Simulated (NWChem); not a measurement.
Run report: CH2FNO2Zn, single-point calculation

CH2FNO2Zn, computed with HF/cc-pVDZ, RHF (NWChem 7.3.0).

The run did not end well.

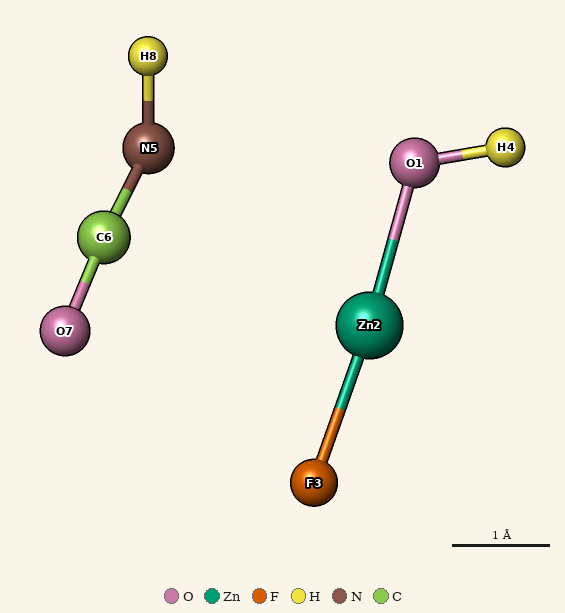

**Figure 1.** The structure as given in the input (ball-and-stick view, seen at a tilt; atoms are numbered from 1 in the order of the input). Sticks mark near contacts. Bond lengths as drawn: C–N 1.21 Å, C–O 1.16 Å, F–Zn 1.74 Å, H–N 1.00 Å, H–O 0.96 Å and O–Zn 1.76 Å.

Input file:
```
start m1
title "CH2FNO2Zn"
memory stack 880 mb heap 220 mb global 1100 mb
geometry units au noautosym nocenter noautoz
  O  -2.18505252  0.57821840 -0.51192681
  Zn  0.74629064 -0.53086186  0.59658654
  F   3.53061311 -1.74349912  1.85079777
  H  -2.09188903  1.69618037 -1.93545750
  N  -3.65267052 -2.70657914  3.35479299
  C  -1.97744721 -2.66175484  4.90559674
  O  -0.23026313 -2.77256838  6.22696883
  H  -5.32965128 -1.83418707  3.52284634
end
basis "ao basis" spherical bse
  * library cc-pVDZ
end
scf
  thresh 1e-08
  maxiter 80
  noprint "final vectors analysis"
end
task scf energy
```

Run on 1 thread of Intel Xeon (Emerald Rapids), 16 GiB of memory available, shared host.

Run as:
```bash
nwchem m1.nw > m1.out
```

Log:
```
Northwest Computational Chemistry Package (NWChem) 7.3.0
             --------------------------------------------------------

           Job information
           ---------------

    nwchem branch   = 7.3.0
    use scalapack   = T
    input           = m1.nw
    prefix          = m1.
    data base       = ./m1.db
    status          = startup
    nproc           =        1

           Memory information
           ------------------

    heap     =     28835836 doubles =      220.0 Mbytes
    stack    =    115343361 doubles =      880.0 Mbytes
    global   =    144179200 doubles =     1100.0 Mbytes (distinct from heap & stack)
    total    =    288358397 doubles =     2200.0 Mbytes
    verify   = yes
    hardfail = no

           Directory information
           ---------------------

  0 permanent = .
  0 scratch   = .

                                NWChem Input Module
                                -------------------

                                     CH2FNO2Zn
                                     ---------

                             Geometry "geometry" -> ""
                             -------------------------

 Output coordinates in a.u. (scale by  1.000000000 to convert to a.u.)

  No.       Tag          Charge          X              Y              Z
 ---- ---------------- ---------- -------------- -------------- --------------
    1 O                    8.0000    -2.18505252     0.57821840    -0.51192681
    2 Zn                  30.0000     0.74629064    -0.53086186     0.59658654
    3 F                    9.0000     3.53061311    -1.74349912     1.85079777
    4 H                    1.0000    -2.09188903     1.69618037    -1.93545750
    5 N                    7.0000    -3.65267052    -2.70657914     3.35479299
    6 C                    6.0000    -1.97744721    -2.66175484     4.90559674
    7 O                    8.0000    -0.23026313    -2.77256838     6.22696883
    8 H                    1.0000    -5.32965128    -1.83418707     3.52284634

      Atomic Mass
      -----------

      O                 15.994910
      Zn                63.929100
      F                 18.998400
      H                  1.007825
      N                 14.003070
      C                 12.000000

 Effective nuclear repulsion energy (a.u.)     411.3357098066

            Nuclear Dipole moment (a.u.)
            ----------------------------
        X                 Y               Z
 ---------------- ---------------- ----------------
   -10.0132052200   -84.2267374400   134.7796325000

            XYZ format geometry
            -------------------
     8
 geometry
 O                    -1.15628008     0.30598002    -0.27090002
 Zn                    0.39492003    -0.28092002     0.31570002
 F                     1.86832013    -0.92262007     0.97940007
 H                    -1.10698008     0.89758006    -1.02420008
 N                    -1.93291014    -1.43226010     1.77528013
 C                    -1.04642007    -1.40854010     2.59593019
 O                    -0.12185001    -1.46718011     3.29517024
 H                    -2.82033020    -0.97061007     1.86421013

 ==============================================================================
                                internuclear distances
 ------------------------------------------------------------------------------
       center one      |      center two      | atomic units |       a.u.
 ------------------------------------------------------------------------------
    2 Zn               |   1 O                |     3.32440  |     3.32440
    3 F                |   2 Zn               |     3.28572  |     3.28572
    4 H                |   1 O                |     1.81245  |     1.81245
    6 C                |   5 N                |     2.28328  |     2.28328
    7 O                |   6 C                |     2.19339  |     2.19339
    8 H                |   5 N                |     1.89778  |     1.89778
 ------------------------------------------------------------------------------
                         number of included internuclear distances:          6
 ==============================================================================

 ==============================================================================
                                 internuclear angles
 ------------------------------------------------------------------------------
        center 1       |       center 2       |       center 3       |  degrees
 ------------------------------------------------------------------------------
    2 Zn               |   1 O                |   4 H                |   114.98
    1 O                |   2 Zn               |   3 F                |   176.04
    6 C                |   5 N                |   8 H                |   125.39
    5 N                |   6 C                |   7 O                |   173.03
 ------------------------------------------------------------------------------
                            number of included internuclear angles:          4
 ==============================================================================

 Summary of "ao basis" -> "" (spherical)
 ------------------------------------------------------------------------------
       Tag                 Description            Shells   Functions and Types
 ---------------- ------------------------------  ------  ---------------------
 *                          cc-pVDZ                   on all atoms

                      Basis "ao basis" -> "ao basis" (spherical)
                      -----
  [basis functions not shown]

 Summary of "ao basis" -> "ao basis" (spherical)
 ------------------------------------------------------------------------------
       Tag                 Description            Shells   Functions and Types
 ---------------- ------------------------------  ------  ---------------------
 O                          cc-pVDZ                  6       14   3s2p1d
 Zn                         cc-pVDZ                 15       43   6s5p3d1f
 F                          cc-pVDZ                  6       14   3s2p1d
 H                          cc-pVDZ                  3        5   2s1p
 N                          cc-pVDZ                  6       14   3s2p1d
 C                          cc-pVDZ                  6       14   3s2p1d

                                 NWChem SCF Module
                                 -----------------

                                     CH2FNO2Zn

  ao basis        = "ao basis"
  functions       =   123
  atoms           =     8
  closed shells   =    35
  open shells     =     0
  charge          =   0.00
  wavefunction    = RHF
  input vectors   = atomic
  output vectors  = ./m1.movecs
  use symmetry    = F
  symmetry adapt  = F

 Summary of "ao basis" -> "ao basis" (spherical)
 ------------------------------------------------------------------------------
       Tag                 Description            Shells   Functions and Types
 ---------------- ------------------------------  ------  ---------------------
 O                          cc-pVDZ                  6       14   3s2p1d
 Zn                         cc-pVDZ                 15       43   6s5p3d1f
 F                          cc-pVDZ                  6       14   3s2p1d
 H                          cc-pVDZ                  3        5   2s1p
 N                          cc-pVDZ                  6       14   3s2p1d
 C                          cc-pVDZ                  6       14   3s2p1d

 Forming initial guess at       0.5s

      Superposition of Atomic Density Guess
      -------------------------------------

 Sum of atomic energies:       -2119.72257613

      Non-variational initial energy
      ------------------------------

 Total energy =   -2121.270531
 1-e energy   =   -3774.809431
 2-e energy   =    1242.203191
 HOMO         =      -0.375526
 LUMO         =      -0.087426

 Starting SCF solution at      61.4s

 ----------------------------------------------
         Quadratically convergent ROHF

 Convergence threshold     :          1.000E-08
 Maximum no. of iterations :           80
 Final Fock-matrix accuracy:          1.000E-10
 ----------------------------------------------

              iter       energy          gnorm     gmax       time
             ----- ------------------- --------- --------- --------
                 1    -2120.3839085536  1.79D+00  3.07D-01    102.1
                 2    -2120.5383091558  3.89D-01  6.59D-02    183.4
```

Outcome:

| quantity | value |
| --- | --- |
| outcome | stopped at the time limit |
| basis functions | 123 |
| wall time | 5 min |
| peak memory | 0.15 GiB |

Diagnosis:

The run was cut off by its time limit, so the output is incomplete.
